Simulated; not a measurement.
**Al (dhcp type): how the settings move a single-point run**

How sensitive is a single-point run of Al (dhcp type) to its settings? A reference run comes first, then one run with altered input.

Method: reference: DFT, PBE, PAW with the program's default frozen-core files, scalar-relativistic.

1 further run of the same task is left out (it didn't finish).

## 1. The structure to begin with

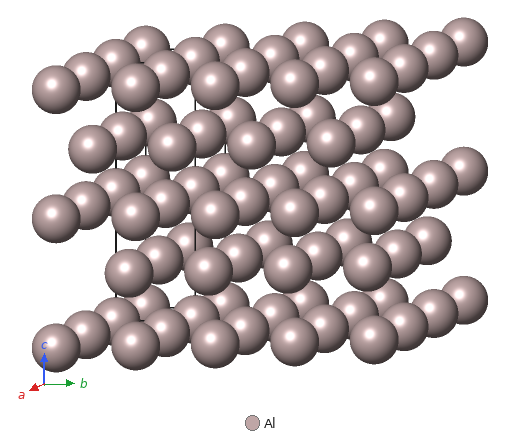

The starting structure, seen slightly off an axis (aluminium light grey). 3×4×1 cells are drawn. Atoms on the faces are drawn again on the opposite ones.

Structure file:

```
Al
1.0
     2.34322    0.00000    0.00000
    -1.17161    2.02929    0.00000
     0.00000    0.00000    7.65692
Al
4
Direct
  0.00000 0.00000 0.00000
  0.00000 0.00000 0.50000
  0.33333 0.66667 0.25000
  0.66667 0.33333 0.75000
```

## 2. Reference

File input.yaml:

```yaml
crystal:
  lattice:
    - [2.3432214852, 0.0, 0.0]
    - [-1.1716107426, 2.0292893328, 0.0]
    - [0.0, 0.0, 7.6569203089]
  atoms:
    - { symbol: Al, position: [0.0, 0.0, 0.0] }
    - { symbol: Al, position: [0.0, 0.0, 0.5] }
    - { symbol: Al, position: [0.3333333333, 0.6666666667, 0.25] }
    - { symbol: Al, position: [0.6666666667, 0.3333333333, 0.75] }
kpoints:
  mp_grid: { grid: [14, 14, 4] }
scf:
  occupations: { method: fermi_dirac, width: 0.08 }
hamiltonian:
  xc: pbe
  pseudopotentials: { kind: paw }
output:
  forces: true
  stress: true
  eigenvalues: true
  write_density: true
  write_potential: true
  elf: true
  volumetric_format: npy
basis:
  ecutwfc: 800
```

Started as:

```
dft run input.yaml --threads 1 --pin off --max-ram 3072MiB --backend cpu --events-out ev --progress --plain --runs-dir out
```

The main lines of its log:

```text
[...]
Basis set: ecut = 800 eV, 1907 PW (Γ), exchange–correlation on 48×48×144 points (8 copies of the dense FFT grid, shifted against one another)
[...]
k-points: 72 of 784
[...]
SCF iter   1: F=—  HF=-2140.890902 eV  |F-HF|=—  |Δ(HF+E_count)|=         —  Δρ=5.07e-3  dr2=6.82e-3  ethr=1.77e-3  ⟨swp⟩=9.3  Hψ=7600  notcnv=0
preconditioner: auto → none  [metal: Δε(μ)=0.044 eV  Ē_g=10.260 eV  σ=0.080 eV  W_gap=0.14  n_scr=4 (ndim 8)  ℏωp=21.3 eV  f_vac=0.000  D(μ)=0.91/eV (n_scr^D=4)  sad-step TF]
SCF iter   2: F=—  HF=-2140.889120 eV  |F-HF|=—  |Δ(HF+E_count)|=   1.78e-3  Δρ=3.09e-3  dr2=2.60e-3  ethr=5.68e-5  ⟨swp⟩=1.4  Hψ=1347  notcnv=0
[...]
SCF iter   5: F=—  HF=-2140.887984 eV  |F-HF|=—  |Δ(HF+E_count)|=   1.48e-6  Δρ=2.03e-5  dr2=3.72e-7  ethr=4.27e-8  ⟨swp⟩=2.2  Hψ=1052  notcnv=0
SCF iter   6: F=-2140.887984 eV  HF=-2140.887984 eV  |F-HF|=1.04e-8  |Δ(HF+E_count)|=   1.07e-7  Δρ=4.71e-6  dr2=1.46e-8  ethr=8.33e-10  ⟨swp⟩=10.8  Hψ=5690  notcnv=0
[...]
SCF converged after 6 iterations
Free energy (F): -2140.887984 eV
[...]
E sigma→0 (E₀):  -2140.878250 eV
[...]
Fermi energy:    15.581836 eV
[...]
  P = ⅓ Tr σ = 162.3978 GPa (1623.978 kbar)
[...]
```

Wall time 4.7 s (1 thread of Intel Xeon Platinum 8488C (Sapphire Rapids), shared host); peak memory 0.42 GiB.

## 3. Variant: ecutwfc 300 eV

input.yaml: that of step 2 with these lines changed.

```diff
@@ -26,2 +26,2 @@
 basis:
-  ecutwfc: 800
+  ecutwfc: "300 eV"
```

Started as:

```
dft run input.yaml --threads 1 --pin off --max-ram 3072MiB --backend cpu --events-out ev --progress --plain --runs-dir out
```

Standard output:

```text
Warning: basis.ecutwfc = 300 eV is below the records' recommended 420 eV, and the density's cutoff is lower with it unless basis.ecutrho_ratio is high enough to keep the records' density cutoff: compare with a run at a higher cutoff
Engine: dft
Pseudopotentials: kind: paw
Pseudopotential: Al, paw, valence charge 3, recommended cutoff 420 eV (normal)
Functional definition: PBE
  parameter kappa = 0.804
  parameter beta = 0.06672455060314922
  exchange = pbe_x(kappa = kappa, mu = beta*pi^2/3)
  correlation = pbe_c(beta = beta)
Crystal: 4 atoms, lattice volume = 36.409 Å³
Basis set: ecut = 300 eV, 447 PW (Γ), exchange–correlation on 30×30×90 points (8 copies of the dense FFT grid, shifted against one another)
Bands: 10, of which v1, the nominal top of the filled ones, is band 6 counted from 1 (5 counted from 0)
Symmetry: 24 space group operations
Space group: P63/mmc (ITA 194), of the structure as read, at distance tolerance 3.3e-5 Å
k-points: 72 of 784
Non-local potential: Al, projectors of the file, l = 0: 2, l = 1: 2, l = 2: 1
PAW form: soft (Blöchl's): semilocal exchange-correlation on the pseudo side does not see the compensation charge
PAW one-centre angular grid: Al, 110 points (default); XC on 64 Gauss nodes
Initial density: superposition of atomic densities (neutral atoms: chi_scale 0, normalization atom), corrected by the library's trained network
Initial wavefunctions: pseudopotential atomic-orbital guess
Functional: x = pbe(κ = 0.804, μ = 0.2195149727645171), c = pbe(β = 0.06672455060314922)
SCF iter   1: F=—  HF=-2140.681168 eV  |F-HF|=—  |Δ(HF+E_count)|=         —  Δρ=5.45e-3  dr2=6.32e-3  ethr=1.77e-3  ⟨swp⟩=9.8  Hψ=7540  notcnv=0  defer=2
preconditioner: auto → none  [metal: Δε(μ)=0.044 eV  Ē_g=10.263 eV  σ=0.080 eV  W_gap=0.14  n_scr=4 (ndim 8)  ℏωp=21.3 eV  f_vac=0.000  D(μ)=0.92/eV (n_scr^D=4)  sad-step TF]
SCF iter   2: F=—  HF=-2140.680134 eV  |F-HF|=—  |Δ(HF+E_count)|=   1.03e-3  Δρ=3.19e-3  dr2=2.32e-3  ethr=5.27e-5  ⟨swp⟩=1.4  Hψ=1348  notcnv=0  defer=1
SCF iter   3: F=—  HF=-2140.679403 eV  |F-HF|=—  |Δ(HF+E_count)|=   7.30e-4  Δρ=3.00e-4  dr2=5.69e-5  ethr=1.94e-5  ⟨swp⟩=1.8  Hψ=1036  notcnv=0  defer=1
SCF iter   4: F=—  HF=-2140.679735 eV  |F-HF|=—  |Δ(HF+E_count)|=   3.32e-4  Δρ=7.49e-5  dr2=2.87e-6  ethr=4.74e-7  ⟨swp⟩=2.0  Hψ=1038  notcnv=0  defer=1
SCF iter   5: F=—  HF=-2140.679734 eV  |F-HF|=—  |Δ(HF+E_count)|=   7.31e-7  Δρ=1.85e-5  dr2=2.05e-7  ethr=2.39e-8  ⟨swp⟩=2.3  Hψ=1110  notcnv=0  defer=1
SCF iter   6: F=-2140.679734 eV  HF=-2140.679734 eV  |F-HF|=1.31e-8  |Δ(HF+E_count)|=   4.63e-8  Δρ=5.83e-6  dr2=1.94e-8  ethr=8.33e-10  ⟨swp⟩=10.4  Hψ=5393  notcnv=0
SCF 1 converged in 6 iterations: F = -2140.679734 eV  dr2 = 1.94e-8
SCF converged after 6 iterations
Free energy (F): -2140.679734 eV
Harris-Foulkes:  -2140.679734 eV  (|F-HF|=1.31e-8)
Internal energy: -2140.660243 eV  (E = F + TS)
E sigma→0 (E₀):  -2140.669989 eV
Entropy (-TS):   -0.019491 eV (-4.873 meV/atom)
Fermi energy:    15.603240 eV
--- Per-component energies (eV) ---
  E_band       = 113.601535
  E_kinetic    = 139.485107
  E_local      = 76.063022  (includes V_loc(G=0)·N_el)
  E_nonlocal   = 54.342190
  E_hartree    = 1.754445
  E_xc         = -177.155493
  E_vxc        = -139.048002  (∫ρ·V_xc dr)
  E_paw        = -1876.608970  (= ΣΔE_a)
  E_vpaw       = -20.749663  (= ΣTr[D̂ρ^β])
  E_aug_tail   = -0.000044  (compensation charges beyond the density's cutoff)
  E_ewald      = -358.540501
  E_smearing   = -0.019491  (= −TS)
  E_closure    = -0.000000  (closes the sum)
  Σ components = -2140.679734   (vs F -2140.679734, Δ=0.00e0)
--- Forces (eV/Å), atoms counted from 1 ---
  atom   1  Al     0.00000000     0.00000000     0.00000000
  atom   2  Al     0.00000000     0.00000000     0.00000000
  atom   3  Al    -0.00000000    -0.00000000     0.00000000
  atom   4  Al     0.00000000     0.00000000     0.00000000
  max |Σ_I F_I| component: 1.39e-17 eV/Å
--- Stress (GPa, compression-positive) ---
      161.723393       0.000000       0.000000
        0.000000     161.723393       0.000000
        0.000000       0.000000     161.617225
  P = ⅓ Tr σ = 161.6880 GPa (1616.880 kbar)
--- Band table (eV; the first three rows and the last of 72) ---
  k-point 0: bands = ["-0.0473", "2.4175", "2.4404", "8.6809", "10.4041", "20.4913", "20.5294", "30.2444", "30.2444", "31.0524"]
  k-point 1: bands = ["0.1099", "1.3573", "3.7839", "7.2330", "12.0999", "17.4719", "23.7335", "30.0910", "30.3111", "30.3111"]
  k-point 2: bands = ["0.5795", "0.5795", "5.3990", "5.3990", "14.6468", "14.6468", "27.0226", "27.0226", "30.4947", "30.4947"]
  k-point 71: bands = ["10.4265", "10.4265", "11.1125", "11.1125", "12.7676", "12.7676", "14.9253", "14.9253", "16.9680", "16.9680"]
```

Run time: 2 s. Hardware: 1 thread of Intel Xeon Platinum 8488C (Sapphire Rapids), shared host; peak memory 0.31 GiB.

Changing the cutoff moves the energy by +52.1 meV/atom, and the pressure goes from 162.4 to 161.7 GPa. The lower cutoff gives the higher energy: the smaller basis describes the state less well. The log warns that the cutoff is under what these potentials recommend, so the shift is basis error. Cost: 2 s against 4.7 s. These settings are too coarse to quote as the system's properties.

## 4. All runs together

| run | ending | energy change | pressure (GPa) | gap (eV) | force (eV/Å) | cycles | time |
| --- | --- | --- | --- | --- | --- | --- | --- |
| reference | converged | 0 | 162.4 | 0.00 | 0.00 | 6 | 4.7 s |
| 1: ecutwfc 300 eV | converged | +52.1 meV/atom | 161.7 | 0.00 | 0.00 | 6 | 2 s |

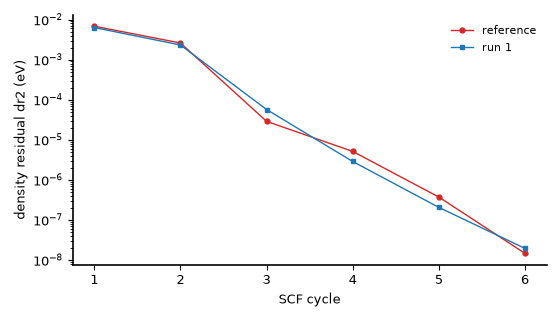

Residual by cycle in the longest SCF loop of each run; runs are numbered as in the table.

What this shows: Changing the cutoff moves the energy by +52.1 meV/atom, and the pressure goes from 162.4 to 161.7 GPa. The log warns that the cutoff is under what these potentials recommend, so the shift is basis error. Cost: 2 s against 4.7 s. Run 1 ran under the cutoff that the potentials recommend, as the log warns, so basis error is mixed into its values. The structure is not at rest: the sound run finds 162 GPa, so these are no properties of the relaxed crystal. 
